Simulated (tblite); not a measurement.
# C4H2Li2 ((LiCCH)2 ring): IPEA1-xTB

What is the electronic atomisation energy of C4H2Li2 ((LiCCH)2 ring) at IPEA1-xTB? 

The results are computed with tblite 0.8.0.

11 further runs of the same task are left out: 11 set aside as unsound or not needed.

## (1) The structure to begin with

C4H2Li2: 8 atoms, total charge 0, spin state singlet. The shape comes from GFN2-xTB, which is rough for such elements, and wasn't checked as a minimum.

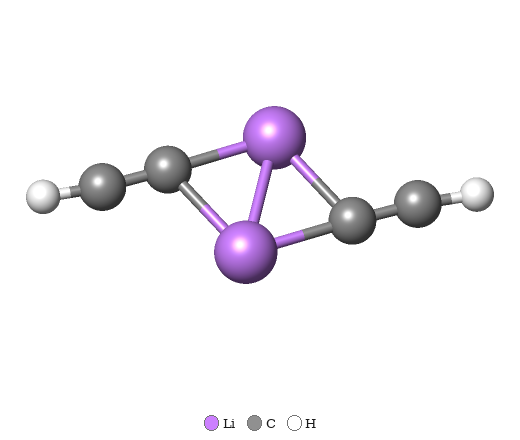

Viewed from a chosen angle; lithium purple, carbon grey, hydrogen white.

## (2) Energy and forces at IPEA1-xTB

xtb_job.py reads:

```python
import json
import numpy as np
from ase import Atoms
from ase.units import Bohr
from tblite.ase import TBLite
from ase.units import Hartree
from ase.units import Debye

molecule = Atoms(["Li", "C", "C", "Li", "C", "C", "H", "H"], positions=Bohr * np.array([
    [1.056546, 0.693341, -1.925177],
    [2.392847, 0.860732, 1.900290],
    [4.502329, 1.749716, 1.972742],
    [-1.075179, -0.648497, 1.926538],
    [-2.405281, -0.831839, -1.903162],
    [-4.493977, -1.769124, -1.971797],
    [6.339143, 2.506759, 2.245732],
    [-6.316428, -2.561070, -2.245165],
]))
start = molecule.get_positions()

molecule.calc = TBLite(
    method="IPEA1-xTB",
    multiplicity=1,
    accuracy=0.1,
    spin_polarization=1.0,
    verbosity=0,
)
print(f"Potential energy: {molecule.get_potential_energy() / Hartree:.6f} Eh")
print(f"Dipole: {np.linalg.norm(molecule.get_dipole_moment()) / Debye:.4f} D")
print("Charges:", np.round(molecule.get_charges(), 4))
print("Forces (eV/angstrom):")
for a, F in zip(molecule, molecule.get_forces()):
    print(f"{a.symbol:<2} {F[0]:11.6f} {F[1]:11.6f} {F[2]:11.6f}")
json.dump(dict(energy=molecule.get_potential_energy(), forces=molecule.get_forces().tolist(), dipole=molecule.get_dipole_moment().tolist(), charges=molecule.get_charges().tolist(),
               symbols=molecule.get_chemical_symbols(), start=start.tolist(), final=molecule.positions.tolist()), open("results.json", "w"))
```

On the command line:

```console
$ python xtb_job.py
```

Log:

```text
Potential energy: -11.128585 Eh
Dipole: 0.0099 D
Charges: [ 0.2384 -0.1807 -0.1105  0.2387 -0.1807 -0.1106  0.0527  0.0527]
Forces (eV/angstrom):
Li    0.019598   -0.030772    0.366382
C    -0.328062   -0.125300   -0.168786
C     0.274738    0.131014   -0.061970
Li   -0.023865    0.028239   -0.370490
C     0.327890    0.126539    0.172647
C    -0.281174   -0.129941    0.058974
H     0.035400    0.007765    0.039354
H    -0.024525   -0.007544   -0.036111
```

Wall time 0.21 s (1 thread of Intel Xeon at 2.70GHz, shared host).

## (3) The C atom: the energy at IPEA1-xTB

input.xyz reads:

```xyz
1
start geometry
C      0.000000     0.000000     0.000000
```

xtb_job.py reads:

```python
# IPEA1-xTB single point
import json
import numpy as np
from tblite.interface import Calculator
from tblite.interface import symbols_to_numbers

symbols = list(map(str, np.loadtxt("input.xyz", skiprows=2, usecols=0, dtype=str, ndmin=1)))
numbers = np.array(symbols_to_numbers(symbols))
positions = np.loadtxt("input.xyz", skiprows=2, usecols=(1, 2, 3), ndmin=2) / 0.529177210903

tb = Calculator("IPEA1-xTB", numbers, positions, charge=0, uhf=2)
tb.set("verbosity", 0)
tb.set("accuracy", 0.1)
tb.add("spin-polarization", 1.0)
res = tb.singlepoint()

print(f"E(total): {res.get('energy') * 27.211386:.8f} eV")
eps = np.atleast_2d(res.get("orbital-energies")) * 27.211386
occ = np.atleast_2d(res.get("orbital-occupations"))
filled = occ.sum(axis=0) if eps.shape[0] == 1 else occ[0]
homo = np.nonzero(filled > 0.5)[0].max()
print(f"HOMO {eps[0, homo]:.4f} eV")
if homo + 1 < eps.shape[1]:
    print(f"LUMO {eps[0, homo + 1]:.4f} eV, gap {eps[0, homo + 1] - eps[0, homo]:.4f} eV")
mu = res.get("dipole") * 2.541746
print(f"dipole: {np.linalg.norm(mu):.4f} D, components " + " ".join(f"{c:.4f}" for c in mu))
q = res.get("charges")
print("Charges:", " ".join(f"{s}{i + 1}={c:+.4f}" for i, (s, c) in enumerate(zip(symbols, q))))
out = {k: np.asarray(res.get(k)).tolist() for k in ("energy", "gradient", "charges", "dipole", "orbital-energies", "orbital-occupations")}
out.update(symbols=symbols, positions=(positions * 0.529177210903).tolist())
json.dump(out, open("results.json", "w"))
```

Run the same way, it converges to -1.93940 Eh (log not shown).

## (4) The H atom: the energy at IPEA1-xTB

script.py reads:

```python
import json
import numpy as np
from tblite.interface import Calculator

symbols = ["H"]
numbers = np.array([1])
positions = np.array([  # bohr
    [0.000000, 0.000000, 0.000000],
])

tb = Calculator("IPEA1-xTB", numbers, positions, charge=0, uhf=1)
tb.set("accuracy", 0.1)
tb.add("spin-polarization", 1.0)
wfn = tb.singlepoint()

print(f"total energy: {wfn.get('energy'):.8f} Eh")
eps = np.atleast_2d(wfn.get("orbital-energies")) * 27.211386
occ = np.atleast_2d(wfn.get("orbital-occupations"))
filled = occ.sum(axis=0) if eps.shape[0] == 1 else occ[0]
homo = np.nonzero(filled > 0.5)[0].max()
print("  MO   occupation   energy/eV")
for i in range(max(0, homo - 4), min(eps.shape[1], homo + 5)):
    print(f"{i + 1:4d} {filled[i]:10.4f} {eps[0, i]:12.4f}")
mu = wfn.get("dipole") * 2.541746
print(f"dipole: {np.linalg.norm(mu):.4f} D, components " + " ".join(f"{c:.4f}" for c in mu))
q = wfn.get("charges")
print("Charges:", " ".join(f"{s}{i + 1}={c:+.4f}" for i, (s, c) in enumerate(zip(symbols, q))))
out = {k: np.asarray(wfn.get(k)).tolist() for k in ("energy", "gradient", "charges", "dipole", "orbital-energies", "orbital-occupations")}
out.update(symbols=symbols, positions=(positions * 0.529177210903).tolist())
json.dump(out, open("results.json", "w"))
```

Run the same way, it converges to -0.42249 Eh (log not shown).

## (5) The Li atom: a single-point energy at IPEA1-xTB

molecule.xyz reads:

```xyz
1

Li     0.000000     0.000000     0.000000
```

job.py reads:

```python
import json
import numpy as np
from tblite.interface import Calculator
from tblite.interface import symbols_to_numbers

symbols = list(map(str, np.loadtxt("molecule.xyz", skiprows=2, usecols=0, dtype=str, ndmin=1)))
numbers = np.array(symbols_to_numbers(symbols))
positions = np.loadtxt("molecule.xyz", skiprows=2, usecols=(1, 2, 3), ndmin=2) / 0.529177210903

calc = Calculator("IPEA1-xTB", numbers, positions, charge=0, uhf=1)
calc.set("accuracy", 0.1)
calc.add("spin-polarization", 1.0)
wfn = calc.singlepoint()

print(f"Energy: {wfn.get('energy') * 627.5095:.8f} kcal/mol")
eps = np.atleast_2d(wfn.get("orbital-energies")) * 27.211386
occ = np.atleast_2d(wfn.get("orbital-occupations"))
filled = occ.sum(axis=0) if eps.shape[0] == 1 else occ[0]
homo = np.nonzero(filled > 0.5)[0].max()
print(f"HOMO {eps[0, homo]:.4f} eV")
if homo + 1 < eps.shape[1]:
    print(f"LUMO {eps[0, homo + 1]:.4f} eV, gap {eps[0, homo + 1] - eps[0, homo]:.4f} eV")
mu = wfn.get("dipole") * 2.541746
print(f"dipole: {np.linalg.norm(mu):.4f} D, components " + " ".join(f"{c:.4f}" for c in mu))
q = wfn.get("charges")
print("Charges:", " ".join(f"{s}{i + 1}={c:+.4f}" for i, (s, c) in enumerate(zip(symbols, q))))
out = {k: np.asarray(wfn.get(k)).tolist() for k in ("energy", "gradient", "charges", "dipole", "orbital-energies", "orbital-occupations")}
out.update(symbols=symbols, positions=(positions * 0.529177210903).tolist())
json.dump(out, open("results.json", "w"))
```

On the command line:

```console
$ python job.py
```

Log:

```text
------------------------------------------------------------
  cycle        total energy    energy error   density error
------------------------------------------------------------
      1    -0.2580081210142  -2.5800812E-01   5.0000000E-01
      2    -0.2580081210142   0.0000000E+00   3.0000000E-01
      3    -0.2580081210142   0.0000000E+00   1.7998200E-05
      4    -0.2580081210142   0.0000000E+00   1.4044321E-14
------------------------------------------------------------

 total:                                   0.001 sec
Energy: -161.90254701 kcal/mol
HOMO -7.2629 eV
LUMO -3.6961 eV, gap 3.5668 eV
dipole: 0.0000 D, components 0.0000 0.0000 0.0000
Charges: Li1=-0.0000
```

Wall time 0.25 s (1 thread of Intel Xeon at 2.70GHz, shared host).

## (6) What came out

Level: IPEA1-xTB.

```
                                      quantity         value
                        molecule: total energy  -11.12859 Eh
                       molecule: dipole moment        0.01 D
            molecule: largest force on an atom    0.392 eV/Å
                          C atom: total energy   -1.93940 Eh
                         C atom: dipole moment        0.00 D
 C atom: HOMO energy (as the program lists it)     -11.01 eV
 C atom: LUMO energy (as the program lists it)      -4.73 eV
              C atom: largest force on an atom    0.000 eV/Å
                          H atom: total energy   -0.42249 Eh
                         H atom: dipole moment        0.00 D
 H atom: HOMO energy (as the program lists it)     -12.47 eV
              H atom: largest force on an atom    0.000 eV/Å
                         Li atom: total energy   -0.25801 Eh
                        Li atom: dipole moment        0.00 D
Li atom: HOMO energy (as the program lists it)      -7.26 eV
Li atom: LUMO energy (as the program lists it)      -3.70 eV
             Li atom: largest force on an atom    0.000 eV/Å
                 electronic atomisation energy     54.695 eV
```

Taking the molecule apart into free atoms costs 54.69 eV (5277 kJ/mol), before zero-point energy and without spin-orbit coupling. The largest force (molecule) is 0.39 eV/Å: the shape isn't a stationary point for this species at this level. Tight-binding and semi-empirical models aren't fitted to free atoms, so this value can be far from the true one.
